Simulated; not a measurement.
## Graphene/graphane periodic stack: relax, then compare functionals

Aim: a relaxed structure, and a measure of how much its gap and residual forces hang on the functional.

Main program and level: unnamed code; Kohn-Sham DFT, PBEsol, PAW set soft_1, plane waves; other functionals as single points.

**1. Starting point**

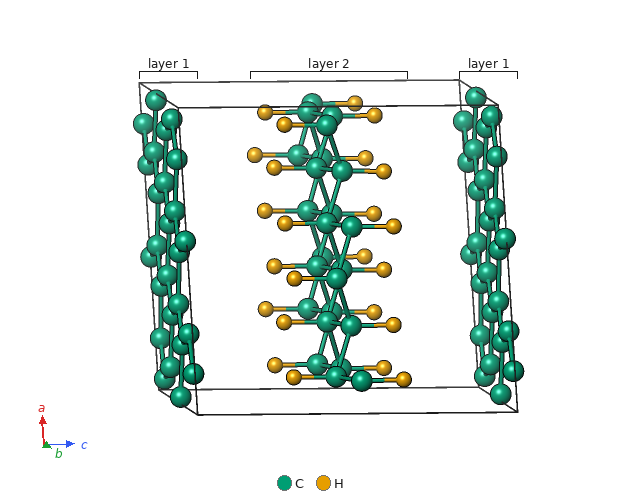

The cell as given, from the side, with the c axis across the page (carbon teal, hydrogen orange). Some periodic images of atoms are drawn too.

The cell holds 74 atoms: 50 C and 24 H. Its edges and angles: a = 8.834 Å, b = 8.834 Å, c = 8.340 Å, α = 90.0°, β = 90.0°, γ = 120.0°. 13 cells of graphene (a = 2.46 A, strained -0.40 %) and 12 cells of graphane (a = 2.54 A, +0.40 %) on one hexagonal cell, twist 16.10 deg; facing planes 2.82, 2.84 A apart; periodic along z; displaced by a Gaussian of 0.01 A. Regions: layer 1, 26 atoms (26 C); layer 2, 48 atoms (24 C and 24 H). The structure's axis is c.

**2. Running it**

The script builds the cell with ASE, from fixed seeds where it draws at random, so the run can be repeated from this text alone. The 3×3×2 mesh puts more points along the shorter directions, so that along the periodic directions points times cell width come to 16.6 Å or more. A smearing of 0.05 eV is typed, for levels that come near the Fermi level; it changes nothing where a wide gap is open. The PAW files are read from a folder beside the script (unnamed code's set soft_1), and the density starts from superposed atoms. These files were made with PBE and serve the other functionals as an approximation. No cutoff is typed, so the potentials' recommended one is used (420 eV). Relaxations have a force tolerance of 0.05 eV/Å and at most 107 steps, at fixed cell. Other functionals then run as single points, where residual forces and pressure hint at how far their own minimum lies, scaled by the stiffness.

The input, relax_and_compare.py:

```python
import time
import warnings
import numpy as np
from ase import Atoms
from ase.build import make_supercell
from ase.neighborlist import neighbor_list
import dft as az

warnings.simplefilter("ignore", az.DeckWarning)
u1 = Atoms(['C', 'C'], cell=[2.46, 2.46, 1, 90, 90, 120], pbc=True,
          scaled_positions=[[1/3, 2/3, 0], [2/3, 1/3, 0]])  # z in A
u2 = Atoms(['C', 'C', 'H', 'H'], cell=[2.54, 2.54, 1, 90, 90, 120], pbc=True,
          scaled_positions=[[1/3, 2/3, 0.23], [2/3, 1/3, -0.23], [1/3, 2/3, 1.34], [2/3, 1/3, -1.34]])  # z in A
cell = [8.8342, 8.8342, 120]  # common in-plane cell: a, b, gamma
layers = [(u1, [[4, 3], [-3, 1]], [0, 0], 1),
          (u2, [[4, 2], [-2, 2]], [0.934, 0.254], 1)]
gaps = [2.82, 2.84]
atoms, top = Atoms(), 0.0
for k, (u, M, shift, flip) in enumerate(layers):
    s = make_supercell(u, [M[0] + [0], M[1] + [0], [0, 0, 1]], wrap=False)
    z = flip * s.positions[:, 2]; f = s.get_scaled_positions(wrap=False)
    s.set_cell([cell[0], cell[1], 1, 90, 90, cell[2]]); s.set_scaled_positions(np.c_[f[:, :2] + shift, z - z.min() + top]); s.set_tags(k)
    top = s.positions[:, 2].max() + gaps[k]; atoms += s
atoms.set_cell([cell[0], cell[1], top, 90, 90, cell[2]]); atoms.pbc = True
atoms.rattle(0.01, seed=30217)
atoms.wrap()
bond_cut = {('C', 'C'): 1.85, ('C', 'H'): 1.34}  # longest bond (A)
print(f"{len(atoms)} atoms ({atoms.get_chemical_formula()}), volume {atoms.get_volume():.1f} A^3")

def setup(atoms):
    return (
        az.Crystal.from_ase(atoms)
        .calculation()
        .functional("pbesol")
        .pseudopotentials("paw", paw={"folder": "./paw"}, xc_functional="pbe")
        .kpoints(3, 3, 2)
        .occupations("fermi_dirac", width=0.05)
    )

def relaxed(atoms):
    steps = []
    calc = setup(atoms).relax(force_tolerance=0.05, max_steps=107).forces()
    keep = lambda event: steps.append(event["data"]) if event["event"] == "relax_step" and event["data"].get("accepted", True) else None
    try:
        az.Session.from_yaml(calc.to_yaml()).plan(threads=4).execute(on_event=keep)
    except az.NonConvergedError as error:
        print("relaxation stopped at the step limit:", str(error).split(". ")[0])
    final = atoms.copy()
    final.set_cell(steps[-1].get("cell_ang", atoms.cell))
    final.positions = steps[-1]["positions_ang"]
    print(f"{len(steps)} steps, energy change {steps[-1]['lagrangian_ev'] - steps[0]['lagrangian_ev']:+.3f} eV, largest force component {steps[-1]['allowed_force_max_ev_ang']:.3f} eV/A", flush=True)
    return final

def gap_of(report):
    e = np.concatenate(report["eigenvalues_ev"]); f = np.concatenate(report["occupations"])
    f = f / f.max()  # a half-filled level counts on both sides, so the gap is then zero
    return e[f > 0.3].max(), e[f < 0.7].min()

free = atoms.copy()
free.set_constraint()
before = setup(free).forces().band_table().stress().run(threads=4).report
start = time.time()
final = relaxed(atoms)
final.set_constraint()
print(f"relaxation took {time.time() - start:.0f} s; cell now", final.cell.cellpar().round(3))
after = setup(final).forces().band_table().stress().run(threads=4).report
print("              F (eV/atom)  largest force  gap (eV)  P (GPa)")
for name, r in (("as built", before), ("relaxed", after)):
    homo, lumo = gap_of(r)
    print(f"{name:12s} {r['free_energy_ev'] / len(atoms):12.5f} {np.linalg.norm(r['forces_ev_ang'], axis=1).max():14.3f} {max(lumo - homo, 0):9.3f} {np.trace(r['stress_gpa']) / 3:8.2f}")

def bonds(a):
    i, j, d = neighbor_list("ijd", a, bond_cut)
    pair = np.array(["-".join(sorted(p)) for p in zip(np.array(a.symbols)[i], np.array(a.symbols)[j])])
    return {str(p): (int((pair == p).sum() // 2), round(float(d[pair == p].mean()), 3), round(float(d[pair == p].std()), 3)) for p in sorted(set(pair))}

print("bonds as built (count, mean, spread):", bonds(atoms))
print("bonds relaxed:                       ", bonds(final))
print("other functionals on the relaxed geometry")
print("    functional  rms force (eV/A)  gap (eV)  P (GPa)  time (s)")
for xc, vdw in [("pbe", "d4"), ("revpbe", "d3bj"), ("lda", None)]:
    start = time.time()
    try:
        r = setup(final).functional(xc, dispersion=vdw or 'none').forces().band_table().stress().run(threads=4).report
    except az.DftError as error:
        print(xc, 'failed:', str(error)[:110])
        continue
    homo, lumo = gap_of(r)
    print(f"{xc + ('+' + vdw if vdw else ''):>14s} {np.sqrt(np.mean(np.square(r['forces_ev_ang']))):17.3f} {max(lumo - homo, 0):9.3f} {np.trace(r['stress_gpa']) / 3:8.2f} {time.time() - start:9.1f}", flush=True)
```

Started as:

```
$ python relax_and_compare.py
```

Output:

```text
74 atoms (C50H24), volume 563.7 A^3
4 steps, energy change -0.372 eV, largest force component 0.029 eV/A
relaxation took 65 s; cell now [  8.834   8.834   8.34   90.     90.    120.   ]
              F (eV/atom)  largest force  gap (eV)  P (GPa)
as built       -171.83392          2.140     0.000    -0.63
relaxed        -171.83894          0.029     0.000    -0.91
bonds as built (count, mean, spread): {'C-C': (75, 1.477, 0.066), 'C-H': (24, 1.106, 0.012)}
bonds relaxed:                        {'C-C': (75, 1.475, 0.063), 'C-H': (24, 1.115, 0.0)}
other functionals on the relaxed geometry
    functional  rms force (eV/A)  gap (eV)  P (GPa)  time (s)
        pbe+d4             0.114     0.000    -0.54      35.9
   revpbe+d3bj             0.169     0.000     0.95      37.4
           lda             0.080     0.000    -5.01      33.5
```

It took 4 min on 4 threads of AMD EPYC 7B13 (Zen 3), shared host; peak memory 2.6 GiB.

**3. Looking at the results**

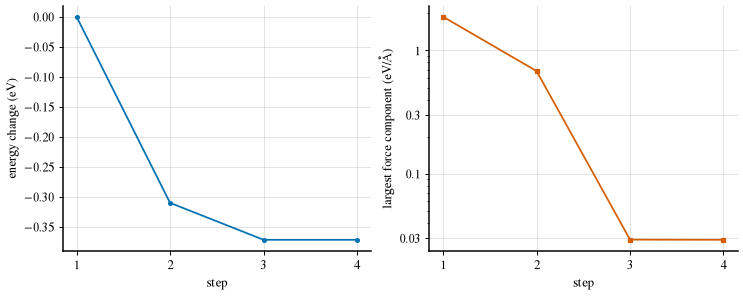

Energy and largest force along the relaxation.

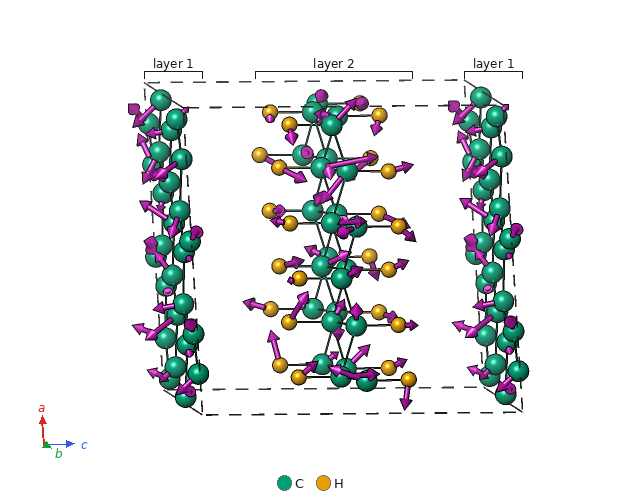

Displacements in the relaxation, exaggerated; the longest in the cell stands for 0.04 Å. Some periodic images of atoms are drawn too.

The atoms that moved most (Å):

```csv
atom,dx,dy,dz,length
C64,0.005,0.006,0.036,0.036
C4,-0.019,0.006,-0.021,0.029
H42,0.010,0.023,0.010,0.027
C28,0.006,-0.008,0.024,0.026
H57,-0.006,-0.020,-0.016,0.026
C27,0.005,0.008,-0.023,0.025
C12,0.015,-0.001,-0.019,0.025
C63,-0.018,-0.005,-0.016,0.025
```

These labels count atoms from 1, where the script counts from 0.

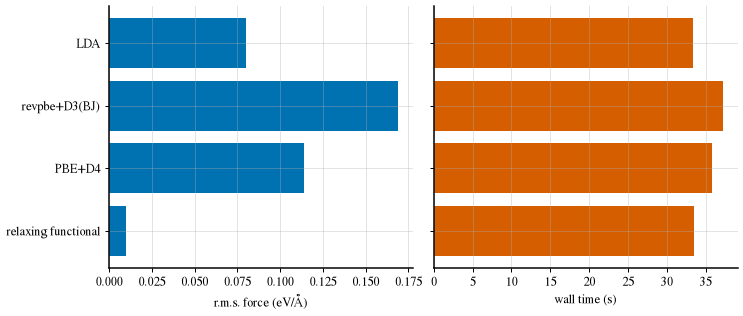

Residual force and time of each functional on the relaxed geometry.

**4. Results**

| Property | Result |
| --- | --- |
| energy gained by relaxing | 5.02 meV/atom |
| largest force | 2.1 → 0.029 eV/Å |
| pressure | -0.63 → -0.91 GPa |
| residual force on the relaxed geometry | 0.080 eV/Å (LDA) to 0.17 eV/Å (revpbe+D3(BJ)) |
| pressure under the other functionals | -5.0 GPa (LDA) to 1.0 GPa (revpbe+D3(BJ)), against -0.9 GPa for the relaxing one |

What this shows: Relaxing lowers the energy by 5.02 meV/atom over 4 accepted steps, the start counted, which includes undoing the random displacements of the start. Mean bond lengths within the typed cutoffs (spread in brackets): C-C 1.477 (0.066) → 1.475 (0.063) Å; C-H 1.106 (0.012) → 1.115 (0.000) Å. On that geometry revpbe+D3(BJ) leaves the largest residual forces, 0.17 eV/Å r.m.s. against 0.010 for the functional that relaxed it. Up to 6 levels (over all k-points) are partly filled under the smearing. The run has no spin polarisation; where these levels come from dangling bonds, polar faces, dopants or defects, spin or a reconstruction can open a gap, and a semilocal functional can also close a narrow gap by itself. The files' partial waves and projectors were made with PBE, which enters the differences between functionals.

[Logs are printed without paths, hosts, clocks, repeated set-up lines and the standing remarks that a program may print on its own settings, such as how far it seeks lower states.]

[Hosts, paths, dates, database ids (printed as entryN), source tags and the programs' standing remarks are cut or masked in the printed files.]

[Scripts of this kind were picked in part by their result: those with far moves, changed bonds, near-zero gaps or large misses at database cells are mostly left out.]
